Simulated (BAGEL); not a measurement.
**RI-MP2/6-31G(d) (density fitting with qzvpp-jkfit, spherical functions) run of C2H6AlN (SMILES CC#[N+][AlH3-])**

Aim: the energy change on altering one bond length of C2H6AlN at RI-MP2/6-31G* (density fitting with qzvpp-jkfit, spherical functions), from 2 runs. 

Program for the calculation: BAGEL 1.2.2.

4 further runs of the same task are left out: 3 that didn't finish, 1 set aside as unsound or not needed.

## Step 1: The structure to begin with

The species is C2H6AlN (10 atoms), meant as a singlet with charge 0. SMILES: `CC#[N+][AlH3-]`. Geometry: relaxed at PBE0-D4/def2-TZVP.

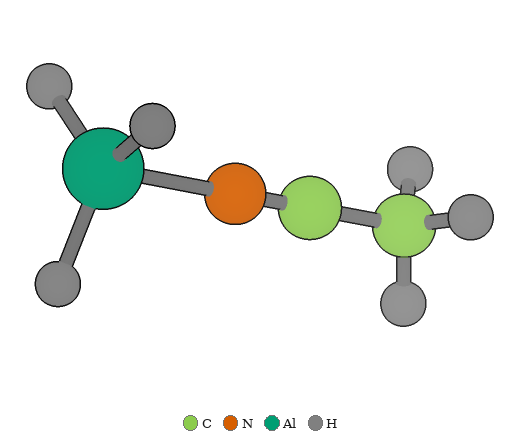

The structure, seen from a chosen angle (carbon green, nitrogen orange, aluminium teal, hydrogen grey).

## Step 2: The energy at RI-MP2/6-31G(d) (density fitting with qzvpp-jkfit, spherical functions)

File input.json:

```json
{ "bagel" : [

{
  "title" : "molecule",
  "basis" : "6-31gs.json",
  "df_basis" : "qzvpp-jkfit",
  "angstrom" : true,
  "geometry" : [
    { "atom" : "C", "xyz" : [      -0.999500,       1.544300,      -1.216600 ] },
    { "atom" : "C", "xyz" : [      -0.344500,       0.533500,      -0.424400 ] },
    { "atom" : "N", "xyz" : [       0.175300,      -0.267700,       0.204000 ] },
    { "atom" : "Al", "xyz" : [       1.099600,      -1.682300,       1.317900 ] },
    { "atom" : "H", "xyz" : [      -1.498900,       2.258500,      -0.560000 ] },
    { "atom" : "H", "xyz" : [      -1.738400,       1.077100,      -1.869700 ] },
    { "atom" : "H", "xyz" : [      -0.261100,       2.069000,      -1.825000 ] },
    { "atom" : "H", "xyz" : [       0.538100,      -2.991100,       0.588600 ] },
    { "atom" : "H", "xyz" : [       0.491000,      -1.317100,       2.752000 ] },
    { "atom" : "H", "xyz" : [       2.621300,      -1.275300,       1.036200 ] }
  ]
},

{
  "title" : "hf"
},

{
  "title" : "mp2",
  "ncore" : 8
}

]}
```

The basis set 6-31G* is read from a file made from the Basis Set Exchange's data (not shown).

Started as:

```
$ BAGEL_NUM_THREADS=1 BAGEL input.json > input.out
```

The program printed:

```text
* using 1 threads per process

  ===============================================================
  ===============================================================

  *** Geometry ***

  { "atom" : "C", "xyz" : [     -1.888781,      2.918304,     -2.299041 ] },
  { "atom" : "C", "xyz" : [     -0.651011,      1.008169,     -0.802000 ] },
  { "atom" : "N", "xyz" : [      0.331269,     -0.505880,      0.385504 ] },
  { "atom" : "Al", "xyz" : [      2.077943,     -3.179086,      2.490470 ] },
  { "atom" : "H", "xyz" : [     -2.832510,      4.267946,     -1.058247 ] },
  { "atom" : "H", "xyz" : [     -3.285100,      2.035424,     -3.533221 ] },
  { "atom" : "H", "xyz" : [     -0.493407,      3.909843,     -3.448750 ] },
  { "atom" : "H", "xyz" : [      1.016862,     -5.652360,      1.112293 ] },
  { "atom" : "H", "xyz" : [      0.927856,     -2.488958,      5.200526 ] },
  { "atom" : "H", "xyz" : [      4.953539,     -2.409968,      1.958134 ] },

  Number of auxiliary basis functions:      463

  Since a DF basis is specified, we compute 2- and 3-index integrals:
    o Being stored without compression. Storage requirement is 0.019 GB

  Number of basis functions:       72
  Number of electrons      :       38

    * METHOD: MOLECULE                             0.21

  *** RHF ***

  === Nuclear Repulsion ===
   131.5842835285

      * DIIS with orbital gradients will be used.

  === RHF iteration (6-31gs.json) ===
      0       -375.38194623          0.02123581           0.04
      1       -375.46315477          0.01934514           0.04
      2       -375.56707093          0.00212249           0.04
      3       -375.56958106          0.00053166           0.04
      4       -375.56971908          0.00011974           0.04
      5       -375.56972934          0.00003118           0.04
      6       -375.56972982          0.00000612           0.04
      7       -375.56972984          0.00000159           0.04
      8       -375.56972984          0.00000055           0.04
      9       -375.56972984          0.00000014           0.04
     10       -375.56972984          0.00000002           0.04
     11       -375.56972984          0.00000001           0.04
    * SCF iteration converged.

    * Permanent dipole moment:
           (    1.581803,    -2.430116,     1.909395) a.u.

    * METHOD: HF                                   0.55

  *** RHF ***

  === Nuclear Repulsion ===
   131.5842835285

      * DIIS with orbital gradients will be used.

  === RHF iteration (6-31gs.json) ===
      0       -375.56972984          0.00000000           0.04
    * SCF iteration converged.

    * Permanent dipole moment:
           (    1.581803,    -2.430116,     1.909395) a.u.

  === DF-MP2 calculation ===

    * freezing 8 orbitals
    * 3-index integral transformation done
    * assembly done

      MP2 correlation energy:   -0.4625329374      0.02

      MP2 total energy:       -376.0322627743

    * METHOD: MP2                                  0.11

  ===============================================================
```

It took 1.2 s on 1 thread of Intel Xeon 6975P-C (Granite Rapids), shared host; peak memory 0.095 GiB.

## Step 3: The distorted shape

File job.json:

```json
{ "bagel" : [

{
  "title" : "molecule",
  "basis" : "6-31gs.json",
  "df_basis" : "qzvpp-jkfit",
  "angstrom" : true,
  "geometry" : [
    { "atom" : "C", "xyz" : [   -1.110281,    1.465580,   -1.125322 ] },
    { "atom" : "C", "xyz" : [   -0.455281,    0.454780,   -0.333122 ] },
    { "atom" : "N", "xyz" : [    0.064519,   -0.346420,    0.295278 ] },
    { "atom" : "Al", "xyz" : [    0.988819,   -1.761020,    1.409178 ] },
    { "atom" : "H", "xyz" : [   -1.609681,    2.179780,   -0.468722 ] },
    { "atom" : "H", "xyz" : [   -1.849181,    0.998380,   -1.778422 ] },
    { "atom" : "H", "xyz" : [   -0.261100,    2.069000,   -1.825000 ] },
    { "atom" : "H", "xyz" : [    0.427319,   -3.069820,    0.679878 ] },
    { "atom" : "H", "xyz" : [    0.380219,   -1.395820,    2.843278 ] },
    { "atom" : "H", "xyz" : [    2.510519,   -1.354020,    1.127478 ] }
  ]
},
{ "title" : "hf" },
{ "title" : "mp2", "ncore" : 8 }

]}
```

The basis set 6-31G* is read from a file made from the Basis Set Exchange's data (not shown).

Started as:

```
$ BAGEL_NUM_THREADS=1 BAGEL job.json > job.out
```

The program printed:

```text
* using 1 threads per process

  ===============================================================
  ===============================================================

  *** Geometry ***

  { "atom" : "C", "xyz" : [     -2.098127,      2.769545,     -2.126550 ] },
  { "atom" : "C", "xyz" : [     -0.860356,      0.859410,     -0.629509 ] },
  { "atom" : "N", "xyz" : [      0.121923,     -0.654639,      0.557995 ] },
  { "atom" : "Al", "xyz" : [      1.868597,     -3.327846,      2.662960 ] },
  { "atom" : "H", "xyz" : [     -3.041856,      4.119187,     -0.885756 ] },
  { "atom" : "H", "xyz" : [     -3.494446,      1.886665,     -3.360731 ] },
  { "atom" : "H", "xyz" : [     -0.493407,      3.909843,     -3.448750 ] },
  { "atom" : "H", "xyz" : [      0.807516,     -5.801119,      1.284783 ] },
  { "atom" : "H", "xyz" : [      0.718510,     -2.637718,      5.373017 ] },
  { "atom" : "H", "xyz" : [      4.744193,     -2.558727,      2.130625 ] },

  Number of auxiliary basis functions:      463

  Since a DF basis is specified, we compute 2- and 3-index integrals:
    o Being stored without compression. Storage requirement is 0.019 GB

  Number of basis functions:       72
  Number of electrons      :       38

    * METHOD: MOLECULE                             0.25

  *** RHF ***

  === Nuclear Repulsion ===
   131.0095927534

      * DIIS with orbital gradients will be used.

  === RHF iteration (6-31gs.json) ===
      0       -375.36317953          0.02136072           0.04
      1       -375.44542489          0.01957160           0.04
      2       -375.55198135          0.00216302           0.04
      3       -375.55458150          0.00056183           0.04
      4       -375.55473374          0.00011924           0.04
      5       -375.55474421          0.00003305           0.04
      6       -375.55474475          0.00000747           0.04
      7       -375.55474478          0.00000184           0.04
      8       -375.55474478          0.00000087           0.04
      9       -375.55474478          0.00000021           0.04
     10       -375.55474478          0.00000009           0.04
     11       -375.55474478          0.00000005           0.04
     12       -375.55474478          0.00000002           0.04
     13       -375.55474478          0.00000000           0.04
    * SCF iteration converged.

    * Permanent dipole moment:
           (    1.580788,    -2.428513,     1.908044) a.u.

    * METHOD: HF                                   0.63

  *** RHF ***

  === Nuclear Repulsion ===
   131.0095927534

      * DIIS with orbital gradients will be used.

  === RHF iteration (6-31gs.json) ===
      0       -375.55474478          0.00000000           0.04
    * SCF iteration converged.

    * Permanent dipole moment:
           (    1.580788,    -2.428513,     1.908044) a.u.

  === DF-MP2 calculation ===

    * freezing 8 orbitals
    * 3-index integral transformation done
    * assembly done

      MP2 correlation energy:   -0.4647809924      0.02

      MP2 total energy:       -376.0195257764

    * METHOD: MP2                                  0.11

  ===============================================================
```

It took 1.4 s on 1 thread of Intel Xeon 6975P-C (Granite Rapids), shared host; peak memory 0.094 GiB.

## Step 4: What came out

Level: RI-MP2/6-31G* (density fitting with qzvpp-jkfit, spherical functions), 8 core orbitals frozen.

| quantity | value |
| --- | --- |
| first shape: total energy | -376.03226 Eh |
| first shape: correlation energy (8 core orbitals frozen) | -462.5 mEh |
| distorted shape: total energy | -376.01953 Eh |
| distorted shape: correlation energy (8 core orbitals frozen) | -464.8 mEh |
| energy change with the C1–H7 bond stretched from 1.091 to 1.255 Å | 0.347 eV |

With the C1–H7 bond stretched from 1.091 to 1.255 Å the energy rises by 0.35 eV (33.4 kJ/mol). The first shape isn't relaxed at this level, so the change isn't measured from a minimum.
